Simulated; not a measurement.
# The perfect Mo wire of staggered 7-rings about a central row

Aim: is the Mo wire of staggered 7-rings about a central row a metal or a semiconductor?

Method: DFT PBE, plane waves, PAW; relaxation of a wire's period, in the first sound run; inputs show where later runs differ.

**1. The starting structure**

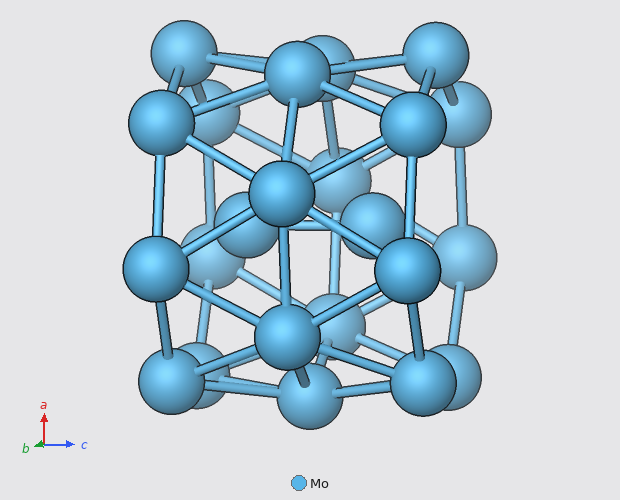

The starting structure, seen from the side, with the c axis across the page (molybdenum blue). Some periodic images of atoms are drawn too.

The cell holds 16 atoms: 16 Mo. Its edges and angles: a = 13.107 Å, b = 12.949 Å, c = 4.707 Å, α = 90.0°, β = 90.0°, γ = 90.0°. Vacuum lies along a and b. The structure's axis is c.

**2. Relaxing the period**

Band widths follow the bond lengths, so the wire is relaxed first. The atoms and the third cell vector are free; the box across stays fixed as vacuum. Moments are seeded so that a magnetic state can form if it lies lower. A Fermi-Dirac smearing is set since the result may be a metal. The pressure printed is a third of the stress's trace over the whole box, vacuum included; only the stress along the axis is relaxed.

Contents of input.yaml:

```yaml
crystal:
  lattice:
    - [13.107, 0.0, 0.0]
    - [0.0, 12.949, 0.0]
    - [0.0, 0.0, 4.7070212746]
  atoms:
    - { symbol: Mo, position: [0.283231109, 0.605676699, 0.0], spin: 2.4 }
    - { symbol: Mo, position: [0.283231109, 0.394336806, 0.0], spin: 2.4 }
    - { symbol: Mo, position: [0.446471478, 0.737444967, 0.0], spin: 2.4 }
    - { symbol: Mo, position: [0.446471478, 0.262568538, 0.0], spin: 2.4 }
    - { symbol: Mo, position: [0.65002889, 0.690417417, 0.0], spin: 2.4 }
    - { symbol: Mo, position: [0.65002889, 0.309596089, 0.0], spin: 2.4 }
    - { symbol: Mo, position: [0.74062046, 0.500006753, 0.0], spin: 2.4 }
    - { symbol: Mo, position: [0.500011916, 0.500006753, 0.25], spin: 2.4 }
    - { symbol: Mo, position: [0.259403372, 0.500006753, 0.5], spin: 2.4 }
    - { symbol: Mo, position: [0.349994943, 0.690417417, 0.5], spin: 2.4 }
    - { symbol: Mo, position: [0.349994943, 0.309596089, 0.5], spin: 2.4 }
    - { symbol: Mo, position: [0.553552354, 0.737444967, 0.5], spin: 2.4 }
    - { symbol: Mo, position: [0.553552354, 0.262568538, 0.5], spin: 2.4 }
    - { symbol: Mo, position: [0.716792724, 0.605676699, 0.5], spin: 2.4 }
    - { symbol: Mo, position: [0.716792724, 0.394336806, 0.5], spin: 2.4 }
    - { symbol: Mo, position: [0.500011916, 0.500006753, 0.75], spin: 2.4 }
magnetization:
  spin_polarized: true
kpoints:
  mp_grid: { grid: [1, 1, 17] }
scf:
  occupations: { method: fermi_dirac, width: 0.05 }
hamiltonian:
  xc: pbe
relax:
  cell: { fix: [a, b, alpha, beta, gamma] }
  max_steps: 60
```

On the command line:

```console
$ dft run input.yaml --threads 4 --pin off --max-ram 16384MiB --backend cpu --events-out ev --progress --plain --runs-dir out
```

Numbers of over 12 decimals in the logs are rounded to 6 here.

The log of the run:

```text
Engine: dft, aarch64-unknown-linux-gnu
Pseudopotentials: kind: paw
Pseudopotential: Mo, paw, valence charge 14, recommended cutoff 420 eV (normal), Mo.paw
Functional definition: PBE
  parameter kappa = 0.804
  parameter beta = 0.066725
  exchange = pbe_x(kappa = kappa, mu = beta*pi^2/3)
  correlation = pbe_c(beta = beta)
Crystal: 16 atoms, lattice volume = 798.888 Å³
Basis set: ecut = 420 eV, 15555 PW (Γ), exchange–correlation on 180×180×64 points (8 copies of the dense FFT grid, shifted against one another)
Bands: 158, of which v1, the nominal top of the filled ones, is band 112 counted from 1 (111 counted from 0)
Symmetry: 8 space group operations
Space group: Pmma (ITA 51), of the structure as read, at distance tolerance 9.3e-5 Å
Magnetic group: BNS 51.289 (UNI 387), of the structure as read, at distance tolerance 9.3e-5 Å
k-points: 9 of 17
Non-local potential: Mo, projectors of the file, l = 0: 3, l = 1: 2, l = 2: 2, l = 3: 1
PAW form: soft (Blöchl's): semilocal exchange-correlation on the pseudo side does not see the compensation charge
PAW one-centre angular grid: Mo, 590 points (default); XC on 64 Gauss nodes
Initial density: superposition of atomic densities (neutral atoms: chi_scale 0, normalization atom)
Starting moments: Σ|m| = 38.4 μB on 16 of 16 sites
Initial wavefunctions: pseudopotential atomic-orbital guess
Functional: x = pbe(κ = 0.804, μ = 0.219515), c = pbe(β = 0.066725)
SCF iter   1: F=—  HF=-79264.303987 eV  |F-HF|=—  |Δ(HF+E_count)|=         —  Δρ=3.74e-2 (↑3.74e-2 ↓2.64e-2)  dr2=4.99e1  dr2_m=3.49e0  M=24.421 μB ∫|m|=24.421 μB  β_m=0.30  ethr=3.10e-3  ⟨swp⟩=7.6  Hψ=11408  notcnv=0  defer=5
Mixer restart at iter 1: flushing history
preconditioner: auto → LDOS  [metal: Δε(μ)=0.003 eV  Ē_g=4.643 eV  σ=0.050 eV  W_gap=0.01  n_scr=158 (ndim 8)  ℏωp=12.9 eV  f_vac=0.495  D(μ)=30.19/eV (n_scr^D=234)]
spin=Collinear: LDOS preconditioning applied to the charge; magnetization (m = ρ↑ − ρ↓) channel mixes plain (no charge-response kernel on spin).
SCF iter   2: F=—  HF=-79258.228769 eV  |F-HF|=—  |Δ(HF+E_count)|=    6.08e0  Δρ=2.60e-2 (↑2.60e-2 ↓1.93e-2)  dr2=1.64e1  dr2_m=2.12e0  M=23.234 μB ∫|m|=23.235 μB  β_m=0.52  ethr=3.10e-3  ⟨swp⟩=2.6  Hψ=4780  notcnv=0  defer=240
SCF iter   3: F=—  HF=-79259.877430 eV  |F-HF|=—  |Δ(HF+E_count)|=    1.65e0  Δρ=1.10e-2 (↑1.10e-2 ↓9.86e-3)  dr2=7.38e-1  dr2_m=6.50e-1  M=18.225 μB ∫|m|=18.234 μB  β_m=0.70  ethr=3.10e-3  ⟨swp⟩=2.9  Hψ=5354  notcnv=0  defer=240
SCF iter   4: F=—  HF=-79262.555560 eV  |F-HF|=—  |Δ(HF+E_count)|=    2.68e0  Δρ=6.96e-3 (↑6.96e-3 ↓6.69e-3)  dr2=7.41e-2  dr2_m=3.28e-1  M=11.988 μB ∫|m|=12.057 μB  β_m=0.85  ethr=3.29e-4  ⟨swp⟩=3.0  Hψ=5653  notcnv=0  defer=273
SCF iter   5: F=—  HF=-79264.747182 eV  |F-HF|=—  |Δ(HF+E_count)|=         —  Δρ=9.99e-3 (↑9.76e-3 ↓9.99e-3)  dr2=1.22e-1  dr2_m=6.89e-1  M=3.485 μB ∫|m|=4.270 μB  β_m=1.00  ethr=3.31e-5  ⟨swp⟩=2.4  Hψ=5328  notcnv=0  defer=273  κ⁻¹=2.2e-3(r=3)
SCF iter   6: F=—  HF=-79264.627264 eV  |F-HF|=—  |Δ(HF+E_count)|=   1.20e-1  Δρ=2.20e-3 (↑2.20e-3 ↓1.66e-3)  dr2=5.85e-2  dr2_m=2.04e-2  M=1.997 μB ∫|m|=2.752 μB  β_m=0.85  ethr=2.23e-5  ⟨swp⟩=3.0  Hψ=6094  notcnv=0  defer=273
SCF iter   7: F=—  HF=-79264.661789 eV  |F-HF|=—  |Δ(HF+E_count)|=   3.45e-2  Δρ=1.00e-3 (↑9.05e-4 ↓1.00e-3)  dr2=5.07e-3  dr2_m=5.70e-3  M=1.328 μB ∫|m|=1.964 μB  β_m=0.93  ethr=2.23e-5  ⟨swp⟩=3.5  Hψ=6126  notcnv=0  defer=255
SCF iter   8: F=—  HF=-79264.678201 eV  |F-HF|=—  |Δ(HF+E_count)|=   1.64e-2  Δρ=7.25e-4 (↑7.25e-4 ↓6.87e-4)  dr2=1.87e-3  dr2_m=3.42e-3  M=0.986 μB ∫|m|=1.479 μB  β_m=0.96  ethr=2.26e-6  ⟨swp⟩=2.7  Hψ=5233  notcnv=0  defer=249
SCF iter   9: F=—  HF=-79264.687588 eV  |F-HF|=—  |Δ(HF+E_count)|=   9.39e-3  Δρ=4.98e-4 (↑4.98e-4 ↓4.42e-4)  dr2=2.84e-3  dr2_m=1.35e-3  M=0.582 μB ∫|m|=0.925 μB  β_m=0.98  ethr=8.33e-7  ⟨swp⟩=3.0  Hψ=5568  notcnv=0  defer=255
SCF iter  10: F=—  HF=-79264.691114 eV  |F-HF|=—  |Δ(HF+E_count)|=   3.53e-3  Δρ=2.63e-4 (↑2.63e-4 ↓2.54e-4)  dr2=4.87e-4  dr2_m=4.22e-4  M=0.141 μB ∫|m|=0.371 μB  β_m=0.99  ethr=8.33e-7  ⟨swp⟩=3.0  Hψ=5611  notcnv=0  defer=255
SCF iter  11: F=—  HF=-79264.691372 eV  |F-HF|=—  |Δ(HF+E_count)|=   2.58e-4  Δρ=1.49e-4 (↑1.28e-4 ↓1.49e-4)  dr2=1.32e-4  dr2_m=1.11e-4  M=0.062 μB ∫|m|=0.252 μB  β_m=1.00  ethr=2.17e-7  ⟨swp⟩=2.2  Hψ=4801  notcnv=0  defer=255
SCF iter  12: F=—  HF=-79264.691460 eV  |F-HF|=—  |Δ(HF+E_count)|=   8.87e-5  Δρ=6.87e-5 (↑6.87e-5 ↓6.43e-5)  dr2=3.05e-5  dr2_m=2.91e-5  M=0.008 μB ∫|m|=0.155 μB  β_m=1.00  ethr=5.87e-8  ⟨swp⟩=3.0  Hψ=5536  notcnv=0  defer=255
SCF iter  13: F=—  HF=-79264.691294 eV  |F-HF|=—  |Δ(HF+E_count)|=   1.66e-4  Δρ=4.62e-5 (↑4.60e-5 ↓4.62e-5)  dr2=6.78e-6  dr2_m=1.46e-5  M=-0.009 μB ∫|m|=0.133 μB  β_m=1.00  ethr=1.36e-8  ⟨swp⟩=2.2  Hψ=4671  notcnv=0  defer=255
SCF iter  14: F=—  HF=-79264.691314 eV  |F-HF|=—  |Δ(HF+E_count)|=   1.96e-5  Δρ=3.54e-5 (↑3.51e-5 ↓3.54e-5)  dr2=5.10e-6  dr2_m=8.28e-6  M=0.001 μB ∫|m|=0.105 μB  β_m=1.00  ethr=3.03e-9  ⟨swp⟩=2.9  Hψ=5494  notcnv=0  defer=255
SCF iter  15: F=—  HF=-79264.691328 eV  |F-HF|=—  |Δ(HF+E_count)|=   1.43e-5  Δρ=2.17e-5 (↑2.08e-5 ↓2.17e-5)  dr2=2.82e-6  dr2_m=2.82e-6  M=0.014 μB ∫|m|=0.064 μB  β_m=1.00  ethr=2.28e-9  ⟨swp⟩=3.0  Hψ=5850  notcnv=0  defer=255
SCF iter  16: F=—  HF=-79264.691335 eV  |F-HF|=—  |Δ(HF+E_count)|=   6.66e-6  Δρ=8.95e-6 (↑8.95e-6 ↓8.37e-6)  dr2=1.78e-7  dr2_m=5.17e-7  M=0.014 μB ∫|m|=0.024 μB  β_m=1.00  ethr=1.26e-9  ⟨swp⟩=3.0  Hψ=5892  notcnv=0  defer=255
SCF iter  17: F=—  HF=-79264.691336 eV  |F-HF|=—  |Δ(HF+E_count)|=   1.96e-6  Δρ=5.26e-6 (↑4.95e-6 ↓5.26e-6)  dr2=2.63e-7  dr2_m=1.55e-7  M=0.008 μB ∫|m|=0.011 μB  β_m=1.00  ethr=7.95e-11  ⟨swp⟩=3.2  Hψ=6228  notcnv=0  defer=255
SCF iter  18: F=—  HF=-79264.691337 eV  |F-HF|=—  |Δ(HF+E_count)|=   7.36e-7  Δρ=2.33e-6 (↑2.17e-6 ↓2.33e-6)  dr2=2.41e-7  dr2_m=1.19e-8  M=0.002 μB ∫|m|=0.003 μB  β_m=0.82  ethr=7.95e-11  ⟨swp⟩=3.2  Hψ=6062  notcnv=0  defer=255
SCF iter  19: F=—  HF=-79264.691337 eV  |F-HF|=—  |Δ(HF+E_count)|=   2.16e-8  Δρ=4.65e-7 (↑4.65e-7 ↓4.01e-7)  dr2=5.03e-9  dr2_m=6.28e-10  M=0.000 μB ∫|m|=0.000 μB  β_m=0.79  ethr=7.95e-11  ⟨swp⟩=2.3  Hψ=5116  notcnv=0  defer=255
SCF iter  20: F=-79264.691337 eV  HF=-79264.691337 eV  |F-HF|=2.91e-10  |Δ(HF+E_count)|=   1.59e-9  Δρ=1.51e-7 (↑1.51e-7 ↓1.19e-7)  dr2=5.54e-10  dr2_m=4.73e-11  M=-0.000 μB ∫|m|=0.000 μB  ethr=2.25e-12  ⟨swp⟩=1.0  Hψ=8990  notcnv=0
[...]
spin=Collinear: LDOS preconditioning applied to the charge; magnetization (m = ρ↑ − ρ↓) channel mixes plain (no charge-response kernel on spin).
SCF iter   2: F=—  HF=-79270.455474 eV  |F-HF|=—  |Δ(HF+E_count)|=   4.38e-3  Δρ=2.81e-5 (↑2.81e-5 ↓2.81e-5)  dr2=1.39e-5  dr2_m=2.44e-11  M=-0.000 μB ∫|m|=0.000 μB  β_m=0.45  ethr=1.22e-8  ⟨swp⟩=4.4  Hψ=6044  notcnv=0
SCF iter   3: F=—  HF=-79270.455961 eV  |F-HF|=—  |Δ(HF+E_count)|=   4.87e-4  Δρ=2.12e-5 (↑2.12e-5 ↓2.12e-5)  dr2=5.73e-6  dr2_m=1.81e-11  M=-0.000 μB ∫|m|=0.000 μB  β_m=0.73  ethr=6.19e-9  ⟨swp⟩=3.0  Hψ=3832  notcnv=0
SCF iter   4: F=—  HF=-79270.456810 eV  |F-HF|=—  |Δ(HF+E_count)|=   8.49e-4  Δρ=2.46e-6 (↑2.46e-6 ↓2.45e-6)  dr2=1.52e-7  dr2_m=3.74e-12  M=-0.000 μB ∫|m|=0.000 μB  β_m=0.69  ethr=2.56e-9  ⟨swp⟩=4.0  Hψ=5048  notcnv=0
SCF iter   5: F=—  HF=-79270.456819 eV  |F-HF|=—  |Δ(HF+E_count)|=   8.95e-6  Δρ=5.56e-7 (↑5.56e-7 ↓5.54e-7)  dr2=3.25e-8  dr2_m=1.60e-12  M=-0.000 μB ∫|m|=0.000 μB  β_m=0.67  ethr=6.80e-11  ⟨swp⟩=4.0  Hψ=6009  notcnv=0
SCF iter   6: F=—  HF=-79270.456819 eV  |F-HF|=—  |Δ(HF+E_count)|=   2.01e-8  Δρ=2.59e-7 (↑2.59e-7 ↓2.58e-7)  dr2=3.12e-9  dr2_m=8.32e-13  M=-0.000 μB ∫|m|=0.000 μB  β_m=0.83  ethr=1.45e-11  ⟨swp⟩=2.8  Hψ=3712  notcnv=0
SCF iter   7: F=—  HF=-79270.456812 eV  |F-HF|=—  |Δ(HF+E_count)|=   6.61e-6  Δρ=1.64e-7 (↑1.64e-7 ↓1.62e-7)  dr2=2.33e-9  dr2_m=2.31e-13  M=-0.000 μB ∫|m|=0.000 μB  β_m=0.74  ethr=1.39e-12  ⟨swp⟩=5.2  Hψ=6908  notcnv=0
SCF iter   8: F=—  HF=-79270.456812 eV  |F-HF|=—  |Δ(HF+E_count)|=   4.11e-8  Δρ=9.58e-8 (↑9.58e-8 ↓9.43e-8)  dr2=1.08e-9  dr2_m=1.15e-13  M=-0.000 μB ∫|m|=0.000 μB  β_m=0.87  ethr=1.04e-12  ⟨swp⟩=3.0  Hψ=4096  notcnv=0
SCF iter   9: F=—  HF=-79270.456812 eV  |F-HF|=—  |Δ(HF+E_count)|=   2.06e-8  Δρ=3.63e-8 (↑3.63e-8 ↓3.59e-8)  dr2=2.63e-10  dr2_m=1.83e-14  M=-0.000 μB ∫|m|=0.000 μB  β_m=0.77  ethr=1.00e-12  ⟨swp⟩=3.0  Hψ=4178  notcnv=0
SCF iter  10: F=-79270.456812 eV  HF=-79270.456812 eV  |F-HF|=5.24e-10  |Δ(HF+E_count)|=  2.04e-10  Δρ=1.75e-8 (↑1.75e-8 ↓1.70e-8)  dr2=6.18e-11  dr2_m=5.58e-15  M=-0.000 μB ∫|m|=0.000 μB  ethr=1.00e-12  ⟨swp⟩=3.1  Hψ=8524  notcnv=0
the starting moments were not kept: the SCF closed with an absolute magnetisation of 1.1e-6 μB, where they sum to 38.4 μB in size (16 sites). That is at most 0.1 of that sum. Measured as dr2_m measures the in/out step, that magnetisation stands 2.6e-14 eV from none, at or under the dr2_threshold of 1.6e-10 eV: it is no larger than a step whose dr2_m would equal this threshold.
SCF 9 converged in 10 iterations: F = -79270.456812 eV  dr2 = 6.18e-11
relax step   9: F+E_penalty+E_count = -79270.45681213 eV  Δ(F+E_penalty+E_count) = -7.977e-3 eV  max|allowed force component| = 4.018e-3 eV/Å  Δτ_max = 0.0000 Å  P = -0.037 GPa  Ω = 870.482 Å³  fix = [a, b, alpha, beta, gamma]  reactions: a -0.069, b -0.074 GPa  stress off target by 3.25e-2 GPa on what of the cell is left free  SCF on the basis re-selected at this cell (its energy is not comparable with the rows above)  (10 SCF iters)
basis re-selected at this cell: Δ(F+E_penalty+E_count) = -7.977e-3 eV, ΔP = +0.011 GPa vs the last step (what re-selecting the basis moved, of the pressure what is left beyond the Pulay correction that the steps carried, after the strain that the cell walked since its last selection, with what the two solves' SCF thresholds leave and, on support functions, any second-order correction that the steps lacked; it is no measure of the basis error at this ecutwfc). The dense FFT grid was sized anew with the basis: this SCF ran on 90×90×36 points, the steps before it on 90×90×32, so part of this shift can come from that change (see relax.cell in the input reference). [rest of the remark cut]
SCF converged after 10 iterations
Magnetization: -0.0000 μB (112.0000 up, 112.0000 down)
Absolute magnetization: 0.0000 μB (∫|ρ↑−ρ↓|, with the PAW one-centre terms)
Spin contamination: 0.0000 ħ² per cell (⟨S²⟩ above its minimum at these occupations)
Per-site moments (μB) at R_I (Å): [(-3.862340414643157e-8, 0.983118), (-3.862340413286914e-8, 0.983118), (-6.426700237622273e-11, 0.983118), (-6.426682633723523e-11, 0.983118), (-7.086836887724616e-8, 0.983211), (-7.086836892218177e-8, 0.983211), (2.0814968210369746e-8, 0.983211), (6.289108311588384e-8, 1.057826), (2.0814968179630566e-8, 0.983211), (-7.086836894716904e-8, 0.983211), (-7.086836890387755e-8, 0.983211), (-6.42670661704541e-11, 0.983118), (-6.426690574545917e-11, 0.983118), (-3.8623404148638994e-8, 0.983118), (-3.862340417423424e-8, 0.983118), (6.289108310333601e-8, 1.057826)]
Free energy (F): -79270.456812 eV
Harris-Foulkes:  -79270.456812 eV  (|F-HF|=5.24e-10)
Internal energy: -79270.315011 eV  (E = F + TS)
E sigma→0 (E₀):  -79270.385912 eV
Entropy (-TS):   -0.141801 eV (-8.863 meV/atom)
Fermi energy:    3.445609 eV
--- Per-component energies (eV) ---
  E_band       = -4792.395332
  E_kinetic    = 7057.451570
  E_local      = -102846.817111  (includes V_loc(G=0)·N_el)
  E_nonlocal   = 2322.404899
  E_hartree    = 47315.108572
  E_xc         = -2914.465571
  E_vxc        = -3634.708036  (∫ρ·V_xc dr)
  E_paw        = -51232.603801  (= ΣΔE_a)
  E_vpaw       = -2320.941921  (= ΣTr[D̂ρ^β])
  E_aug_tail   = 0.000698  (compensation charges beyond the density's cutoff)
  E_ewald      = 21028.605732
  E_smearing   = -0.141801  (= −TS)
  E_closure    = -0.000000  (closes the sum)
  Σ components = -79270.456812   (vs F -79270.456812, Δ=0.00e0)
--- Forces (eV/Å), atoms counted from 1 ---
  atom   1  Mo     0.00317842    -0.00199347    -0.00000000
  atom   2  Mo     0.00317842     0.00199347     0.00000000
  atom   3  Mo    -0.00003627    -0.00245632    -0.00000000
  atom   4  Mo    -0.00003627     0.00245632     0.00000000
  atom   5  Mo    -0.00114990    -0.00003296    -0.00000000
  atom   6  Mo    -0.00114990     0.00003296     0.00000000
  atom   7  Mo    -0.00401836    -0.00000000    -0.00000000
  atom   8  Mo     0.00000000    -0.00000000     0.00000000
  atom   9  Mo     0.00401836    -0.00000000     0.00000000
  atom  10  Mo     0.00114990    -0.00003296    -0.00000000
  atom  11  Mo     0.00114990     0.00003296     0.00000000
  atom  12  Mo     0.00003627    -0.00245632    -0.00000000
  atom  13  Mo     0.00003627     0.00245632     0.00000000
  atom  14  Mo    -0.00317842    -0.00199347    -0.00000000
  atom  15  Mo    -0.00317842     0.00199347     0.00000000
  atom  16  Mo     0.00000000     0.00000000     0.00000000
  max |Σ_I F_I| component: 1.73e-18 eV/Å
--- Stress (GPa, compression-positive) ---
       -0.069235       0.000000      -0.000000
        0.000000      -0.073903      -0.000000
       -0.000000      -0.000000       0.032519
  P = ⅓ Tr σ = -0.0369 GPa (-0.369 kbar)
--- Relaxed structure (8 steps of the walk, 8 accepted, 1 SCFs on fresh bases) ---
  F+E_penalty+E_count = -79270.45681213 eV   max|allowed force component| = 4.018e-3 eV/Å   (the final SCF, on the basis selected at the relaxed cell)
  cell:  # Å, volume = 870.4821 Å³
    - [13.107, 0.0, 0.0]
    - [0.0, 12.949, 0.0]
    - [0.0, 0.0, 5.128854]
  atoms:
    - { symbol: Mo, position: [0.311354, 0.592059, 0] }
    - { symbol: Mo, position: [0.311354, 0.407941, 0] }
    - { symbol: Mo, position: [0.453312, 0.707077, 0] }
    - { symbol: Mo, position: [0.453312, 0.292923, 0] }
    - { symbol: Mo, position: [0.630494, 0.665515, 0] }
    - { symbol: Mo, position: [0.630494, 0.334485, 0] }
    - { symbol: Mo, position: [0.710066, 0.500000, 0] }
    - { symbol: Mo, position: [0.50001191625, 0.500000, 0.25] }
    - { symbol: Mo, position: [0.289957, 0.500000, 0.5] }
    - { symbol: Mo, position: [0.369530, 0.665515, 0.5] }
    - { symbol: Mo, position: [0.369530, 0.334485, 0.5] }
    - { symbol: Mo, position: [0.546712, 0.707077, 0.5] }
    - { symbol: Mo, position: [0.546712, 0.292923, 0.5] }
    - { symbol: Mo, position: [0.688670, 0.592059, 0.5] }
    - { symbol: Mo, position: [0.688670, 0.407941, 0.5] }
    - { symbol: Mo, position: [0.50001191625, 0.500000, 0.750000] }
```

The job ended after 12 min (4 threads of Arm Neoverse V1, shared host; peak memory 3.7 GiB).

(Continued in part 2 of 4.)

[Logs are printed without paths, hosts, clocks, repeated set-up lines and the standing remarks that a program may print on its own settings, such as how far it seeks lower states.]

[Hosts, paths, dates, database ids (printed as entryN), source tags and the programs' standing remarks are cut or masked in the printed files.]
